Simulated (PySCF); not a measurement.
**C4H7F2OSi (doublet): density, localisation and related maps**

```csv
atom,x (Å),y (Å),z (Å)
F,2.5309,0.2121,-0.8414
C,1.9242,0.6849,0.2697
C,0.5493,0.2456,0.5262
C,0.3604,-1.2754,0.3951
O,-0.9997,-1.5782,0.2016
Si,-1.9276,-0.3861,-0.4112
C,-0.4776,0.8848,-0.4540
F,-0.8069,2.1490,-0.0153
H,2.3193,1.6341,0.5870
H,0.2568,0.5700,1.5292
H,0.9317,-1.6510,-0.4596
H,0.6959,-1.7903,1.2983
H,-2.9445,0.0112,0.5496
H,-2.3845,-0.7233,-1.7521
H,-0.0321,1.0204,-1.4452
```

Geometry: GFN2-xTB.

All numbers below come from UKS B3LYP, pcH-1 on C F H O Si, non-relativistic, mean-field spin-orbit, GIAO in PySCF 2.14.0, density-fitted response routines.

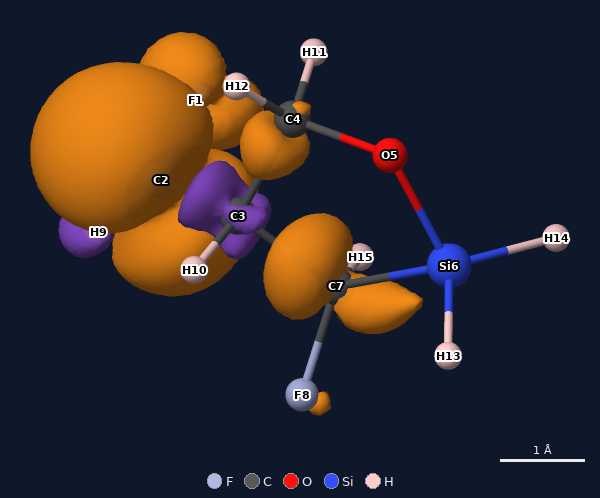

Figure 1. Isosurfaces of the spin density (α minus β) at +0.015 (orange) and −0.015 e/Å³ (purple), seen at a tilt.

Q: Which atoms carry the spin?

A: The unpaired spin (1 electron) lies mostly on C2 (about 0.7) and F1 (about 0.1), in electrons by Hirshfeld's partition.

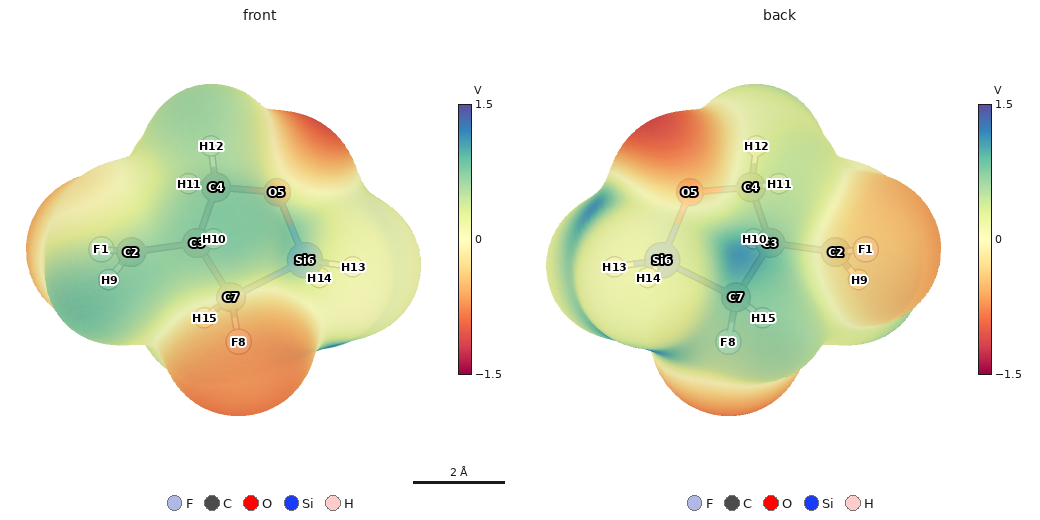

Figure 2. The electrostatic potential painted on the density surface at 0.001 e/bohr³, seen from the front and from behind; red is negative and blue positive.

Q: Where is the surface potential most negative and most positive?

A: The most negative region (about −1.1 V) lies over O5, the most positive (about +1.2 V) over Si6. O5 is a likely acceptor of a hydrogen bond.

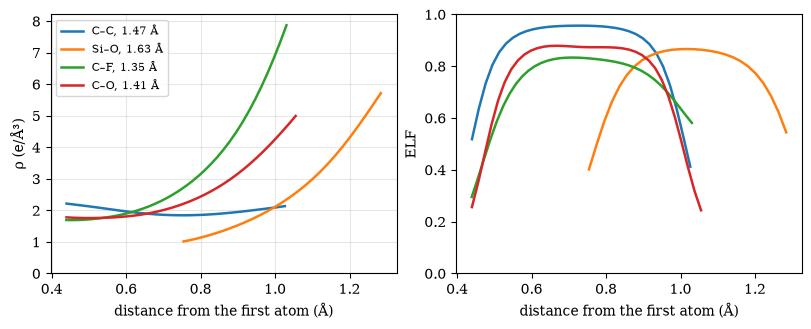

Figure 3. Total electron density and ELF along straight lines between neighbouring atoms. The curves leave out the atomic cores.

Q: What can be read from the curves?

A: C–C (1.47 Å): ρ is about 1.8 e/Å³ halfway; the ELF peaks at about 0.95 between the atoms, as expected for localised, covalent bonding.
Si–O (1.63 Å): ρ at the midpoint is about 1.2 e/Å³; the ELF peaks at about 0.85 between the atoms (a shared but strongly polarised pair).
C–F (1.35 Å): the density is about 2.2 e/Å³ at the midpoint, with its minimum of 1.7 e/Å³ about 0.5 Å from C; the ELF peaks at about 0.85 between the atoms: a polar covalent bond.
C–O (1.41 Å): ρ at the midpoint is about 2 e/Å³, with its minimum of 1.8 e/Å³ about 0.5 Å from C; the ELF peaks at about 0.90 between the atoms: a polar covalent bond.

The PySCF run behind this (15 atoms in its input) took 85 s (wall time) on one thread of Arm Neoverse V1, with a peak memory of 0.96 GiB. The host was shared, so the time is rough.
